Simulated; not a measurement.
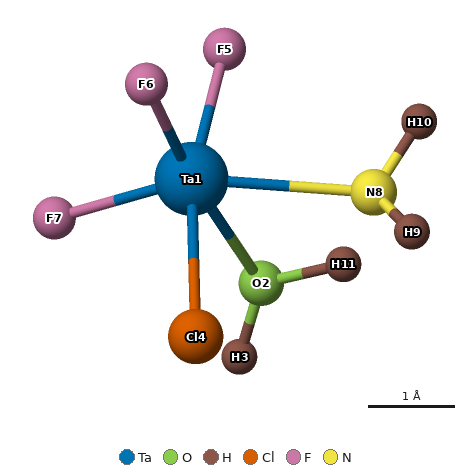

Fig. 1: The starting structure (ball-and-stick view, seen at a tilt; atoms are numbered from 1 in the order of the input). Sticks mark near contacts.

# Run report: TaNH4ClOF3, molecular dynamics (part 1 of 5)

System: TaNH4ClOF3.
Method: RKS PBE0-D4/def2-SVP.

It belongs to a series of runs on one base structure; here: dynamics from the highest image of the converged band. Figures and captions count atoms from 1; the log counts them from 0 in places.

**The input**
```yaml
crystal:
  periodic: [false, false, false]
  atoms:
    - { symbol: Ta, position_ang: [-0.080167, 0.297258, 0.288588] }
    - { symbol: O, position_ang: [2.019562, -0.158296, 0.376558] }
    - { symbol: H, position_ang: [2.500036, -0.927694, 0.699169] }
    - { symbol: Cl, position_ang: [-0.301643, -0.273364, 2.558497] }
    - { symbol: F, position_ang: [0.221652, 1.146053, -1.361305] }
    - { symbol: F, position_ang: [-1.854951, 0.873579, 0.252791] }
    - { symbol: F, position_ang: [-0.152306, -1.454909, -0.369472] }
    - { symbol: "N", position_ang: [1.119895, 1.907347, 1.014678] }
    - { symbol: H, position_ang: [0.998309, 2.226592, 1.973523] }
    - { symbol: H, position_ang: [1.244803, 2.708235, 0.396329] }
    - { symbol: H, position_ang: [2.051411, 0.874799, 0.838246] }
basis:
  gaussian: { orbitals: def2-SVP }
hamiltonian:
  xc: pbe0
  dispersion: d4
md:
  timestep: 0.5
  n_steps: 200
  ensemble: nve
  temperature: 300.0
  initial_velocities: maxwell_boltzmann
  seed: 9679
```

Hardware: 4 threads of Arm Neoverse V2, 24 GiB of memory available, shared host.

Run as:
```bash
dft run input.yaml --threads 4 --pin off --max-ram 5120MiB --backend cpu --events-out ev --progress --plain --runs-dir out
```

**Output**
```
Engine: dft, aarch64-unknown-linux-gnu
Functional definition: PBE0
  parameter a = 0.25
  parameter kappa = 0.804
  parameter beta = 0.06672455060314922
  exchange = (1 - a)*pbe_x(kappa = kappa, mu = beta*pi^2/3) + a*exact_x
  correlation = pbe_c(beta = beta)
1459 factors; integrals over basis functions are off by at most 4.4e-4 eV
mean field evaluation 1: about -25794.2427 eV, gradient 8.3e1 eV
mean field evaluation 2: about -25729.2926 eV, gradient 2.0e2 eV
mean field evaluation 4: about -25806.3909 eV, gradient 8.3e0 eV
mean field evaluation 8: about -25806.6374 eV, gradient 7.7e-1 eV
mean field evaluation 16: about -25806.6388 eV, gradient 4.2e-4 eV
mean field -25806.63875280 eV, -948.3764817975 hartree, gradient 6.5e-5 eV, S^2 0.000000; 0 other end points of the search recorded, 0 dependent functions left out
the calculation of the forces begins
reference -25806.63880435 eV, -948.3764836916 hartree; 38, 38 occupied and 102, 102 virtual orbitals, 1459 factors
md step     0: t =     0.00 fs  T =   300.0 K  F+E_penalty+E_count = -25806.85752767 eV  E_kin = 0.349002 eV  conserved = -25806.50852568 eV  (31 SCF iters)
these checks for a lower state are left out or cut short: starts, cluster_reference, orbital_swaps, neighbouring_geometries, increment
1459 factors; integrals over basis functions are off by at most 4.0e-4 eV
mean field -25806.62953609 eV, -948.3761430895 hartree, gradient 2.7e-5 eV, S^2 0.000000; 0 other end points of the search recorded, 0 dependent functions left out
the calculation of the forces begins
reference -25806.62958761 eV, -948.3761449830 hartree; 38, 38 occupied and 102, 102 virtual orbitals, 1459 factors
md step     1: t =     0.50 fs  T =   292.3 K  F+E_penalty+E_count = -25806.84836500 eV  E_kin = 0.339997 eV  conserved = -25806.50836771 eV  (33 SCF iters, 3 dispersion substeps)
[... from here on the SCF iterations and repeated set-up lines of each step are left out, up to the last step ...]
md step     2: t =     1.00 fs  T =   272.2 K  F+E_penalty+E_count = -25806.82441183 eV  E_kin = 0.316644 eV  conserved = -25806.50776759 eV  (33 SCF iters, 3 dispersion substeps)
md step     3: t =     1.50 fs  T =   247.8 K  F+E_penalty+E_count = -25806.79523957 eV  E_kin = 0.288241 eV  conserved = -25806.50699906 eV  (34 SCF iters, 3 dispersion substeps)
md step     4: t =     2.00 fs  T =   228.9 K  F+E_penalty+E_count = -25806.77280377 eV  E_kin = 0.266318 eV  conserved = -25806.50648531 eV  (33 SCF iters, 3 dispersion substeps)
md step     5: t =     2.50 fs  T =   222.2 K  F+E_penalty+E_count = -25806.76503521 eV  E_kin = 0.258517 eV  conserved = -25806.50651805 eV  (32 SCF iters, 3 dispersion substeps)
md step     6: t =     3.00 fs  T =   227.3 K  F+E_penalty+E_count = -25806.77149184 eV  E_kin = 0.264461 eV  conserved = -25806.50703044 eV  (33 SCF iters, 3 dispersion substeps)
md step     7: t =     3.50 fs  T =   237.8 K  F+E_penalty+E_count = -25806.78430493 eV  E_kin = 0.276634 eV  conserved = -25806.50767136 eV  (33 SCF iters, 3 dispersion substeps)
md step     8: t =     4.00 fs  T =   245.3 K  F+E_penalty+E_count = -25806.79339844 eV  E_kin = 0.285313 eV  conserved = -25806.50808546 eV  (33 SCF iters, 3 dispersion substeps)
md step     9: t =     4.50 fs  T =   244.0 K  F+E_penalty+E_count = -25806.79196731 eV  E_kin = 0.283859 eV  conserved = -25806.50810870 eV  (33 SCF iters, 3 dispersion substeps)
md step    10: t =     5.00 fs  T =   233.3 K  F+E_penalty+E_count = -25806.77920578 eV  E_kin = 0.271427 eV  conserved = -25806.50777845 eV  (33 SCF iters, 3 dispersion substeps)
md step    11: t =     5.50 fs  T =   217.2 K  F+E_penalty+E_count = -25806.75990344 eV  E_kin = 0.252643 eV  conserved = -25806.50726022 eV  (34 SCF iters, 3 dispersion substeps)
md step    12: t =     6.00 fs  T =   202.1 K  F+E_penalty+E_count = -25806.74190798 eV  E_kin = 0.235130 eV  conserved = -25806.50677764 eV  (33 SCF iters, 3 dispersion substeps)
md step    13: t =     6.50 fs  T =   194.3 K  F+E_penalty+E_count = -25806.73261126 eV  E_kin = 0.226075 eV  conserved = -25806.50653612 eV  (33 SCF iters, 3 dispersion substeps)
md step    14: t =     7.00 fs  T =   196.9 K  F+E_penalty+E_count = -25806.73573613 eV  E_kin = 0.229102 eV  conserved = -25806.50663447 eV  (34 SCF iters, 3 dispersion substeps)
md step    15: t =     7.50 fs  T =   208.7 K  F+E_penalty+E_count = -25806.74978187 eV  E_kin = 0.242761 eV  conserved = -25806.50702095 eV  (33 SCF iters, 3 dispersion substeps)
md step    16: t =     8.00 fs  T =   224.6 K  F+E_penalty+E_count = -25806.76878137 eV  E_kin = 0.261245 eV  conserved = -25806.50753594 eV  (33 SCF iters, 3 dispersion substeps)
md step    17: t =     8.50 fs  T =   237.9 K  F+E_penalty+E_count = -25806.78476119 eV  E_kin = 0.276765 eV  conserved = -25806.50799643 eV  (34 SCF iters, 3 dispersion substeps)
md step    18: t =     9.00 fs  T =   242.8 K  F+E_penalty+E_count = -25806.79065668 eV  E_kin = 0.282409 eV  conserved = -25806.50824735 eV  (31 SCF iters, 3 dispersion substeps)
md step    19: t =     9.50 fs  T =   236.1 K  F+E_penalty+E_count = -25806.78281993 eV  E_kin = 0.274642 eV  conserved = -25806.50817813 eV  (33 SCF iters, 3 dispersion substeps)
md step    20: t =    10.00 fs  T =   219.2 K  F+E_penalty+E_count = -25806.76272438 eV  E_kin = 0.254963 eV  conserved = -25806.50776146 eV  (33 SCF iters, 3 dispersion substeps)
md step    21: t =    10.50 fs  T =   197.8 K  F+E_penalty+E_count = -25806.73720430 eV  E_kin = 0.230073 eV  conserved = -25806.50713134 eV  (33 SCF iters, 3 dispersion substeps)
md step    22: t =    11.00 fs  T =   180.1 K  F+E_penalty+E_count = -25806.71616702 eV  E_kin = 0.209565 eV  conserved = -25806.50660229 eV  (33 SCF iters, 3 dispersion substeps)
md step    23: t =    11.50 fs  T =   173.0 K  F+E_penalty+E_count = -25806.70772690 eV  E_kin = 0.201220 eV  conserved = -25806.50650722 eV  (34 SCF iters, 3 dispersion substeps)
md step    24: t =    12.00 fs  T =   177.4 K  F+E_penalty+E_count = -25806.71328522 eV  E_kin = 0.206360 eV  conserved = -25806.50692517 eV  (34 SCF iters, 3 dispersion substeps)
md step    25: t =    12.50 fs  T =   188.1 K  F+E_penalty+E_count = -25806.72642765 eV  E_kin = 0.218840 eV  conserved = -25806.50758769 eV  (33 SCF iters, 3 dispersion substeps)
md step    26: t =    13.00 fs  T =   196.7 K  F+E_penalty+E_count = -25806.73693388 eV  E_kin = 0.228849 eV  conserved = -25806.50808466 eV  (33 SCF iters, 3 dispersion substeps)
md step    27: t =    13.50 fs  T =   196.7 K  F+E_penalty+E_count = -25806.73695373 eV  E_kin = 0.228800 eV  conserved = -25806.50815352 eV  (33 SCF iters, 3 dispersion substeps)
md step    28: t =    14.00 fs  T =   186.8 K  F+E_penalty+E_count = -25806.72510152 eV  E_kin = 0.217298 eV  conserved = -25806.50780390 eV  (34 SCF iters, 3 dispersion substeps)
md step    29: t =    14.50 fs  T =   171.2 K  F+E_penalty+E_count = -25806.70646497 eV  E_kin = 0.199209 eV  conserved = -25806.50725566 eV  (33 SCF iters, 3 dispersion substeps)
md step    30: t =    15.00 fs  T =   156.9 K  F+E_penalty+E_count = -25806.68933348 eV  E_kin = 0.182545 eV  conserved = -25806.50678838 eV  (33 SCF iters, 3 dispersion substeps)
md step    31: t =    15.50 fs  T =   149.8 K  F+E_penalty+E_count = -25806.68091485 eV  E_kin = 0.174322 eV  conserved = -25806.50659250 eV  (33 SCF iters, 3 dispersion substeps)
md step    32: t =    16.00 fs  T =   152.7 K  F+E_penalty+E_count = -25806.68434293 eV  E_kin = 0.177648 eV  conserved = -25806.50669477 eV  (33 SCF iters, 3 dispersion substeps)
md step    33: t =    16.50 fs  T =   164.3 K  F+E_penalty+E_count = -25806.69814744 eV  E_kin = 0.191152 eV  conserved = -25806.50699526 eV  (34 SCF iters, 3 dispersion substeps)
md step    34: t =    17.00 fs  T =   180.8 K  F+E_penalty+E_count = -25806.71770300 eV  E_kin = 0.210338 eV  conserved = -25806.50736466 eV  (33 SCF iters, 3 dispersion substeps)
md step    35: t =    17.50 fs  T =   197.3 K  F+E_penalty+E_count = -25806.73725484 eV  E_kin = 0.229547 eV  conserved = -25806.50770768 eV  (35 SCF iters, 3 dispersion substeps)
md step    36: t =    18.00 fs  T =   209.4 K  F+E_penalty+E_count = -25806.75154201 eV  E_kin = 0.243587 eV  conserved = -25806.50795468 eV  (35 SCF iters, 3 dispersion substeps)
md step    37: t =    18.50 fs  T =   214.0 K  F+E_penalty+E_count = -25806.75702291 eV  E_kin = 0.248991 eV  conserved = -25806.50803172 eV  (32 SCF iters, 3 dispersion substeps)
md step    38: t =    19.00 fs  T =   210.8 K  F+E_penalty+E_count = -25806.75305735 eV  E_kin = 0.245185 eV  conserved = -25806.50787259 eV  (35 SCF iters, 3 dispersion substeps)
md step    39: t =    19.50 fs  T =   202.3 K  F+E_penalty+E_count = -25806.74278888 eV  E_kin = 0.235290 eV  conserved = -25806.50749864 eV  (35 SCF iters, 3 dispersion substeps)
md step    40: t =    20.00 fs  T =   193.8 K  F+E_penalty+E_count = -25806.73258882 eV  E_kin = 0.225499 eV  conserved = -25806.50708965 eV  (35 SCF iters, 3 dispersion substeps)
md step    41: t =    20.50 fs  T =   191.1 K  F+E_penalty+E_count = -25806.72919344 eV  E_kin = 0.222284 eV  conserved = -25806.50690987 eV  (35 SCF iters, 3 dispersion substeps)
md step    42: t =    21.00 fs  T =   196.6 K  F+E_penalty+E_count = -25806.73576316 eV  E_kin = 0.228681 eV  conserved = -25806.50708249 eV  (34 SCF iters, 3 dispersion substeps)
md step    43: t =    21.50 fs  T =   208.6 K  F+E_penalty+E_count = -25806.75011248 eV  E_kin = 0.242671 eV  conserved = -25806.50744134 eV  (35 SCF iters, 3 dispersion substeps)
md step    44: t =    22.00 fs  T =   223.0 K  F+E_penalty+E_count = -25806.76711847 eV  E_kin = 0.259443 eV  conserved = -25806.50767564 eV  (35 SCF iters, 3 dispersion substeps)
md step    45: t =    22.50 fs  T =   236.9 K  F+E_penalty+E_count = -25806.78323780 eV  E_kin = 0.275611 eV  conserved = -25806.50762657 eV  (34 SCF iters, 3 dispersion substeps)
md step    46: t =    23.00 fs  T =   250.6 K  F+E_penalty+E_count = -25806.79891873 eV  E_kin = 0.291505 eV  conserved = -25806.50741350 eV  (35 SCF iters, 3 dispersion substeps)
md step    47: t =    23.50 fs  T =   266.2 K  F+E_penalty+E_count = -25806.81702141 eV  E_kin = 0.309733 eV  conserved = -25806.50728823 eV  (35 SCF iters, 3 dispersion substeps)
md step    48: t =    24.00 fs  T =   285.2 K  F+E_penalty+E_count = -25806.83923047 eV  E_kin = 0.331832 eV  conserved = -25806.50739860 eV  (33 SCF iters, 3 dispersion substeps)
md step    49: t =    24.50 fs  T =   306.2 K  F+E_penalty+E_count = -25806.86385233 eV  E_kin = 0.356168 eV  conserved = -25806.50768405 eV  (34 SCF iters, 3 dispersion substeps)
md step    50: t =    25.00 fs  T =   325.5 K  F+E_penalty+E_count = -25806.88659468 eV  E_kin = 0.378633 eV  conserved = -25806.50796194 eV  (34 SCF iters, 3 dispersion substeps)
md step    51: t =    25.50 fs  T =   339.6 K  F+E_penalty+E_count = -25806.90319986 eV  E_kin = 0.395116 eV  conserved = -25806.50808357 eV  (35 SCF iters, 3 dispersion substeps)
md step    52: t =    26.00 fs  T =   347.0 K  F+E_penalty+E_count = -25806.91169207 eV  E_kin = 0.403672 eV  conserved = -25806.50801998 eV  (35 SCF iters, 3 dispersion substeps)
md step    53: t =    26.50 fs  T =   348.2 K  F+E_penalty+E_count = -25806.91293157 eV  E_kin = 0.405097 eV  conserved = -25806.50783483 eV  (35 SCF iters, 3 dispersion substeps)
md step    54: t =    27.00 fs  T =   345.7 K  F+E_penalty+E_count = -25806.90976313 eV  E_kin = 0.402154 eV  conserved = -25806.50760912 eV  (34 SCF iters, 3 dispersion substeps)
md step    55: t =    27.50 fs  T =   342.5 K  F+E_penalty+E_count = -25806.90585198 eV  E_kin = 0.398472 eV  conserved = -25806.50737962 eV  (34 SCF iters, 3 dispersion substeps)
md step    56: t =    28.00 fs  T =   342.1 K  F+E_penalty+E_count = -25806.90509086 eV  E_kin = 0.397953 eV  conserved = -25806.50713799 eV  (33 SCF iters, 3 dispersion substeps)
md step    57: t =    28.50 fs  T =   347.9 K  F+E_penalty+E_count = -25806.91160757 eV  E_kin = 0.404721 eV  conserved = -25806.50688626 eV  (34 SCF iters, 3 dispersion substeps)
md step    58: t =    29.00 fs  T =   363.5 K  F+E_penalty+E_count = -25806.92955439 eV  E_kin = 0.422842 eV  conserved = -25806.50671237 eV  (34 SCF iters, 3 dispersion substeps)
md step    59: t =    29.50 fs  T =   391.0 K  F+E_penalty+E_count = -25806.96166116 eV  E_kin = 0.454867 eV  conserved = -25806.50679383 eV  (34 SCF iters, 3 dispersion substeps)
md step    60: t =    30.00 fs  T =   429.2 K  F+E_penalty+E_count = -25807.00661113 eV  E_kin = 0.499338 eV  conserved = -25806.50727313 eV  (34 SCF iters, 3 dispersion substeps)
md step    61: t =    30.50 fs  T =   472.0 K  F+E_penalty+E_count = -25807.05712034 eV  E_kin = 0.549042 eV  conserved = -25806.50807874 eV  (33 SCF iters, 3 dispersion substeps)
md step    62: t =    31.00 fs  T =   509.2 K  F+E_penalty+E_count = -25807.10125333 eV  E_kin = 0.592380 eV  conserved = -25806.50887346 eV  (34 SCF iters, 3 dispersion substeps)
md step    63: t =    31.50 fs  T =   531.6 K  F+E_penalty+E_count = -25807.12763573 eV  E_kin = 0.618432 eV  conserved = -25806.50920380 eV  (33 SCF iters, 3 dispersion substeps)
md step    64: t =    32.00 fs  T =   536.0 K  F+E_penalty+E_count = -25807.13227346 eV  E_kin = 0.623511 eV  conserved = -25806.50876224 eV  (33 SCF iters, 3 dispersion substeps)
md step    65: t =    32.50 fs  T =   528.9 K  F+E_penalty+E_count = -25807.12294751 eV  E_kin = 0.615296 eV  conserved = -25806.50765115 eV  (34 SCF iters, 3 dispersion substeps)
md step    66: t =    33.00 fs  T =   525.0 K  F+E_penalty+E_count = -25807.11723346 eV  E_kin = 0.610741 eV  conserved = -25806.50649289 eV  (34 SCF iters, 3 dispersion substeps)
md step    67: t =    33.50 fs  T =   538.8 K  F+E_penalty+E_count = -25807.13293146 eV  E_kin = 0.626836 eV  conserved = -25806.50609531 eV  (33 SCF iters, 3 dispersion substeps)
md step    68: t =    34.00 fs  T =   575.5 K  F+E_penalty+E_count = -25807.17622436 eV  E_kin = 0.669485 eV  conserved = -25806.50673958 eV  (34 SCF iters, 3 dispersion substeps)
md step    69: t =    34.50 fs  T =   627.2 K  F+E_penalty+E_count = -25807.23760114 eV  E_kin = 0.729704 eV  conserved = -25806.50789703 eV  (34 SCF iters, 3 dispersion substeps)
md step    70: t =    35.00 fs  T =   679.6 K  F+E_penalty+E_count = -25807.29938684 eV  E_kin = 0.790597 eV  conserved = -25806.50878979 eV  (33 SCF iters, 3 dispersion substeps)
md step    71: t =    35.50 fs  T =   720.5 K  F+E_penalty+E_count = -25807.34720293 eV  E_kin = 0.838151 eV  conserved = -25806.50905229 eV  (33 SCF iters, 3 dispersion substeps)
md step    72: t =    36.00 fs  T =   745.4 K  F+E_penalty+E_count = -25807.37591099 eV  E_kin = 0.867109 eV  conserved = -25806.50880192 eV  (33 SCF iters, 3 dispersion substeps)
md step    73: t =    36.50 fs  T =   756.6 K  F+E_penalty+E_count = -25807.38846042 eV  E_kin = 0.880138 eV  conserved = -25806.50832215 eV  (33 SCF iters, 3 dispersion substeps)
md step    74: t =    37.00 fs  T =   759.9 K  F+E_penalty+E_count = -25807.39186302 eV  E_kin = 0.884052 eV  conserved = -25806.50781096 eV  (33 SCF iters, 3 dispersion substeps)
md step    75: t =    37.50 fs  T =   762.2 K  F+E_penalty+E_count = -25807.39405513 eV  E_kin = 0.886713 eV  conserved = -25806.50734185 eV  (34 SCF iters, 3 dispersion substeps)
md step    76: t =    38.00 fs  T =   769.8 K  F+E_penalty+E_count = -25807.40244817 eV  E_kin = 0.895491 eV  conserved = -25806.50695709 eV  (32 SCF iters, 3 dispersion substeps)
md step    77: t =    38.50 fs  T =   787.6 K  F+E_penalty+E_count = -25807.42298292 eV  E_kin = 0.916227 eV  conserved = -25806.50675642 eV  (33 SCF iters, 3 dispersion substeps)
md step    78: t =    39.00 fs  T =   818.0 K  F+E_penalty+E_count = -25807.45847630 eV  E_kin = 0.951588 eV  conserved = -25806.50688812 eV  (33 SCF iters, 3 dispersion substeps)
md step    79: t =    39.50 fs  T =   858.7 K  F+E_penalty+E_count = -25807.50645176 eV  E_kin = 0.999013 eV  conserved = -25806.50743832 eV  (33 SCF iters, 3 dispersion substeps)
md step    80: t =    40.00 fs  T =   902.3 K  F+E_penalty+E_count = -25807.55805730 eV  E_kin = 1.049734 eV  conserved = -25806.50832336 eV  (33 SCF iters, 3 dispersion substeps)
md step    81: t =    40.50 fs  T =   937.3 K  F+E_penalty+E_count = -25807.59963282 eV  E_kin = 1.090367 eV  conserved = -25806.50926569 eV  (33 SCF iters, 3 dispersion substeps)
md step    82: t =    41.00 fs  T =   951.9 K  F+E_penalty+E_count = -25807.61727198 eV  E_kin = 1.107437 eV  conserved = -25806.50983536 eV  (33 SCF iters, 3 dispersion substeps)
md step    83: t =    41.50 fs  T =   940.4 K  F+E_penalty+E_count = -25807.60358142 eV  E_kin = 1.094002 eV  conserved = -25806.50957942 eV  (33 SCF iters, 3 dispersion substeps)
md step    84: t =    42.00 fs  T =   907.6 K  F+E_penalty+E_count = -25807.56426740 eV  E_kin = 1.055903 eV  conserved = -25806.50836424 eV  (33 SCF iters, 3 dispersion substeps)
md step    85: t =    42.50 fs  T =   870.4 K  F+E_penalty+E_count = -25807.51929880 eV  E_kin = 1.012515 eV  conserved = -25806.50678418 eV  (33 SCF iters, 3 dispersion substeps)
md step    86: t =    43.00 fs  T =   848.7 K  F+E_penalty+E_count = -25807.49333273 eV  E_kin = 0.987364 eV  conserved = -25806.50596857 eV  (34 SCF iters, 3 dispersion substeps)
md step    87: t =    43.50 fs  T =   853.2 K  F+E_penalty+E_count = -25807.49907067 eV  E_kin = 0.992520 eV  conserved = -25806.50655079 eV  (33 SCF iters, 3 dispersion substeps)
md step    88: t =    44.00 fs  T =   876.9 K  F+E_penalty+E_count = -25807.52813592 eV  E_kin = 1.020147 eV  conserved = -25806.50798942 eV  (33 SCF iters, 3 dispersion substeps)
md step    89: t =    44.50 fs  T =   902.1 K  F+E_penalty+E_count = -25807.55867867 eV  E_kin = 1.049458 eV  conserved = -25806.50922066 eV  (33 SCF iters, 3 dispersion substeps)
md step    90: t =    45.00 fs  T =   912.3 K  F+E_penalty+E_count = -25807.57095589 eV  E_kin = 1.061300 eV  conserved = -25806.50965561 eV  (32 SCF iters, 3 dispersion substeps)
md step    91: t =    45.50 fs  T =   900.4 K  F+E_penalty+E_count = -25807.55680108 eV  E_kin = 1.047441 eV  conserved = -25806.50936058 eV  (32 SCF iters, 3 dispersion substeps)
md step    92: t =    46.00 fs  T =   868.9 K  F+E_penalty+E_count = -25807.51951200 eV  E_kin = 1.010849 eV  conserved = -25806.50866308 eV  (32 SCF iters, 3 dispersion substeps)
md step    93: t =    46.50 fs  T =   826.4 K  F+E_penalty+E_count = -25807.46925094 eV  E_kin = 0.961407 eV  conserved = -25806.50784362 eV  (32 SCF iters, 3 dispersion substeps)
md step    94: t =    47.00 fs  T =   783.5 K  F+E_penalty+E_count = -25807.41857427 eV  E_kin = 0.911479 eV  conserved = -25806.50709498 eV  (32 SCF iters, 3 dispersion substeps)
md step    95: t =    47.50 fs  T =   750.0 K  F+E_penalty+E_count = -25807.37909525 eV  E_kin = 0.872511 eV  conserved = -25806.50658431 eV  (32 SCF iters, 3 dispersion substeps)
md step    96: t =    48.00 fs  T =   732.5 K  F+E_penalty+E_count = -25807.35863670 eV  E_kin = 0.852172 eV  conserved = -25806.50646477 eV  (31 SCF iters, 3 dispersion substeps)
md step    97: t =    48.50 fs  T =   732.4 K  F+E_penalty+E_count = -25807.35879832 eV  E_kin = 0.851981 eV  conserved = -25806.50681744 eV  (32 SCF iters, 3 dispersion substeps)
md step    98: t =    49.00 fs  T =   744.6 K  F+E_penalty+E_count = -25807.37377881 eV  E_kin = 0.866183 eV  conserved = -25806.50759602 eV  (32 SCF iters, 3 dispersion substeps)
md step    99: t =    49.50 fs  T =   758.7 K  F+E_penalty+E_count = -25807.39127412 eV  E_kin = 0.882668 eV  conserved = -25806.50860599 eV  (32 SCF iters, 3 dispersion substeps)
md step   100: t =    50.00 fs  T =   761.9 K  F+E_penalty+E_count = -25807.39578234 eV  E_kin = 0.886292 eV  conserved = -25806.50949079 eV  (32 SCF iters, 3 dispersion substeps)
md step   101: t =    50.50 fs  T =   743.2 K  F+E_penalty+E_count = -25807.37439456 eV  E_kin = 0.864633 eV  conserved = -25806.50976138 eV  (32 SCF iters, 3 dispersion substeps)
md step   102: t =    51.00 fs  T =   700.8 K  F+E_penalty+E_count = -25807.32424258 eV  E_kin = 0.815220 eV  conserved = -25806.50902264 eV  (32 SCF iters, 3 dispersion substeps)
md step   103: t =    51.50 fs  T =   645.1 K  F+E_penalty+E_count = -25807.25790780 eV  E_kin = 0.750485 eV  conserved = -25806.50742251 eV  (32 SCF iters, 3 dispersion substeps)
```

Cost: the PBE0-D4/def2-SVP dynamics run behind this (11 atoms in its input) took 9.1 min of wall time on 4 threads of Arm Neoverse V2. The machine was shared, and the program was a development build.
